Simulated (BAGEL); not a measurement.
# CH7BN− (SMILES C[BH2-]N) at HF/3-21G (density fitting with qzvpp-jkfit)

Aim: the energy change on altering one bond length of CH7BN− at HF/3-21G (density fitting with qzvpp-jkfit), from 2 runs. 

Program for the calculation: BAGEL 1.2.2.

1 further run of the same task is left out (set aside as unsound or not needed).

## 1. The system as given

The species is CH7BN− (10 atoms), meant as a singlet with charge -1. As SMILES, `C[BH2-]N`. The shape is that of a GFN2-xTB optimisation. This is one conformer, not always the lowest.

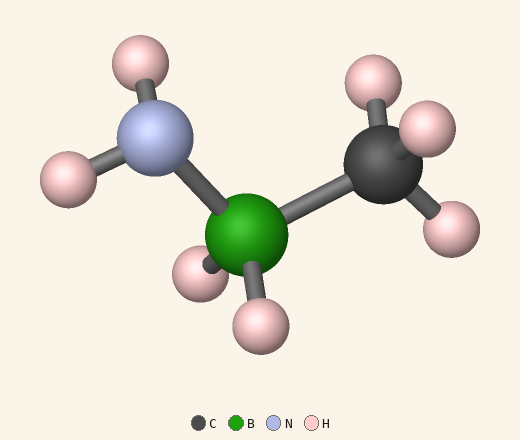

The structure, seen from a chosen angle (carbon dark grey, boron green, nitrogen light blue, hydrogen pink).

## 2. A single-point energy at HF/3-21G (density fitting with qzvpp-jkfit)

job.json reads:

```json
{ "bagel": [

{
  "title": "molecule",
  "basis": "3-21g",
  "df_basis": "qzvpp-jkfit",
  "angstrom": true,
  "geometry": [
    { "atom": "C", "xyz": [   -0.983210,    0.401740,   -0.623940 ] },
    { "atom": "B", "xyz": [    0.229940,   -0.561220,   -0.068910 ] },
    { "atom": "N", "xyz": [    1.271260,    0.323300,    0.699520 ] },
    { "atom": "H", "xyz": [   -1.726550,   -0.168160,   -1.191560 ] },
    { "atom": "H", "xyz": [   -0.610350,    1.188480,   -1.284240 ] },
    { "atom": "H", "xyz": [   -1.521920,    0.900230,    0.188880 ] },
    { "atom": "H", "xyz": [    0.810380,   -1.112940,   -0.999070 ] },
    { "atom": "H", "xyz": [   -0.251310,   -1.445020,    0.678370 ] },
    { "atom": "H", "xyz": [    1.978550,   -0.285020,    1.108340 ] },
    { "atom": "H", "xyz": [    0.803220,    0.758620,    1.492600 ] }
  ]
},
{ "title": "hf", "charge": -1 },
{ "title": "print", "file": "orbitals.molden", "orbitals": true }

]}
```

Command:

```sh
BAGEL_NUM_THREADS=1 BAGEL job.json > job.out
```

What it wrote:

```text
* using 1 threads per process

  ===============================================================
  ===============================================================

  *** Geometry ***

  { "atom" : "C", "xyz" : [     -1.857998,      0.759179,     -1.179076 ] },
  { "atom" : "B", "xyz" : [      0.434524,     -1.060552,     -0.130221 ] },
  { "atom" : "N", "xyz" : [      2.402333,      0.610948,      1.321901 ] },
  { "atom" : "H", "xyz" : [     -3.262707,     -0.317776,     -2.251722 ] },
  { "atom" : "H", "xyz" : [     -1.153394,      2.245902,     -2.426862 ] },
  { "atom" : "H", "xyz" : [     -2.876012,      1.701188,      0.356931 ] },
  { "atom" : "H", "xyz" : [      1.531396,     -2.103152,     -1.887969 ] },
  { "atom" : "H", "xyz" : [     -0.474907,     -2.730692,      1.281934 ] },
  { "atom" : "H", "xyz" : [      3.738918,     -0.538610,      2.094459 ] },
  { "atom" : "H", "xyz" : [      1.517866,      1.433584,      2.820605 ] },

  Number of auxiliary basis functions:      353

  Since a DF basis is specified, we compute 2- and 3-index integrals:
    o Being stored without compression. Storage requirement is 0.005 GB

  Number of basis functions:       41
  Number of electrons      :       25

    * METHOD: MOLECULE                             0.08

  *** RHF ***

  === Nuclear Repulsion ===
    71.9886340069

      * DIIS with orbital gradients will be used.

  === RHF iteration (3-21g) ===
      0       -120.22363620          0.03513853           0.01
      1       -120.35466626          0.01520924           0.01
      2       -120.38481177          0.00224646           0.01
      3       -120.38567549          0.00049059           0.01
      4       -120.38572281          0.00011235           0.01
      5       -120.38572785          0.00003399           0.01
      6       -120.38572839          0.00001304           0.01
      7       -120.38572849          0.00000313           0.01
      8       -120.38572850          0.00000076           0.01
      9       -120.38572850          0.00000031           0.01
     10       -120.38572850          0.00000010           0.01
     11       -120.38572850          0.00000002           0.01
     12       -120.38572850          0.00000001           0.01
    * SCF iteration converged.

    * Permanent dipole moment:
           (    0.213919,    -0.670896,    -0.579689) a.u.

    * METHOD: HF                                   0.22

    * METHOD: PRINT                                0.00

  ===============================================================
```

Wall time 0.46 s (1 thread of Arm Neoverse V2, shared host).

## 3. The distorted shape at the same level

job.json reads:

```json
{ "bagel": [

{
  "title": "molecule",
  "basis": "3-21g",
  "df_basis": "qzvpp-jkfit",
  "angstrom": true,
  "geometry": [
    { "atom": "C", "xyz": [   -0.912998,    0.336436,   -0.742912 ] },
    { "atom": "B", "xyz": [    0.300152,   -0.626524,   -0.187882 ] },
    { "atom": "N", "xyz": [    1.341472,    0.257996,    0.580548 ] },
    { "atom": "H", "xyz": [   -1.656338,   -0.233464,   -1.310532 ] },
    { "atom": "H", "xyz": [   -0.540138,    1.123176,   -1.403212 ] },
    { "atom": "H", "xyz": [   -1.451708,    0.834926,    0.069908 ] },
    { "atom": "H", "xyz": [    0.880592,   -1.178244,   -1.118042 ] },
    { "atom": "H", "xyz": [   -0.181098,   -1.510324,    0.559398 ] },
    { "atom": "H", "xyz": [    2.048762,   -0.350324,    0.989368 ] },
    { "atom": "H", "xyz": [    0.803220,    0.758620,    1.492600 ] }
  ]
},
{ "title": "hf", "charge": -1 },
{ "title": "print", "file": "orbitals.molden", "orbitals": true }

]}
```

Command:

```sh
BAGEL_NUM_THREADS=1 BAGEL job.json > job.out
```

What it wrote:

```text
* using 1 threads per process

  ===============================================================
  ===============================================================

  *** Geometry ***

  { "atom" : "C", "xyz" : [     -1.725316,      0.635772,     -1.403900 ] },
  { "atom" : "B", "xyz" : [      0.567205,     -1.183959,     -0.355046 ] },
  { "atom" : "N", "xyz" : [      2.535015,      0.487542,      1.097077 ] },
  { "atom" : "H", "xyz" : [     -3.130025,     -0.441183,     -2.476547 ] },
  { "atom" : "H", "xyz" : [     -1.020713,      2.122495,     -2.651686 ] },
  { "atom" : "H", "xyz" : [     -2.743331,      1.577781,      0.132107 ] },
  { "atom" : "H", "xyz" : [      1.664078,     -2.226558,     -2.112793 ] },
  { "atom" : "H", "xyz" : [     -0.342226,     -2.854099,      1.057109 ] },
  { "atom" : "H", "xyz" : [      3.871599,     -0.662016,      1.869635 ] },
  { "atom" : "H", "xyz" : [      1.517866,      1.433584,      2.820605 ] },

  Number of auxiliary basis functions:      353

  Since a DF basis is specified, we compute 2- and 3-index integrals:
    o Being stored without compression. Storage requirement is 0.005 GB

  Number of basis functions:       41
  Number of electrons      :       25

    * METHOD: MOLECULE                             0.08

  *** RHF ***

  === Nuclear Repulsion ===
    71.3881521873

      * DIIS with orbital gradients will be used.

  === RHF iteration (3-21g) ===
      0       -120.20657921          0.03533638           0.01
      1       -120.33784078          0.01601071           0.01
      2       -120.37150548          0.00247260           0.01
      3       -120.37254960          0.00059367           0.01
      4       -120.37262016          0.00014184           0.01
      5       -120.37262803          0.00003950           0.01
      6       -120.37262871          0.00001466           0.01
      7       -120.37262883          0.00000434           0.01
      8       -120.37262884          0.00000124           0.01
      9       -120.37262884          0.00000049           0.01
     10       -120.37262884          0.00000018           0.01
     11       -120.37262884          0.00000004           0.01
     12       -120.37262884          0.00000002           0.01
     13       -120.37262884          0.00000001           0.01
    * SCF iteration converged.

    * Permanent dipole moment:
           (    0.193543,    -0.609206,    -0.501711) a.u.

    * METHOD: HF                                   0.23

    * METHOD: PRINT                                0.00

  ===============================================================
```

Wall time 0.48 s (1 thread of Arm Neoverse V2, shared host).

## 4. Results

At HF/3-21G (density fitting with qzvpp-jkfit):

| quantity | value |
| --- | --- |
| first shape: total energy | -120.38573 Eh |
| first shape: HOMO energy | -3.10 eV |
| first shape: LUMO energy | 12.96 eV |
| first shape: HOMO–LUMO gap (to an unbound level, set by the basis) | 16.06 eV |
| distorted shape: total energy | -120.37263 Eh |
| distorted shape: HOMO energy | -3.16 eV |
| distorted shape: LUMO energy | 12.41 eV |
| distorted shape: HOMO–LUMO gap (to an unbound level, set by the basis) | 15.57 eV |
| energy change with the N3–H10 bond stretched from 1.019 to 1.171 Å | 0.356 eV |

In words: With the N3–H10 bond stretched from 1.019 to 1.171 Å the energy rises by 0.36 eV (8.2 kcal/mol). The first shape isn't relaxed at this level, so the change isn't measured from a minimum.
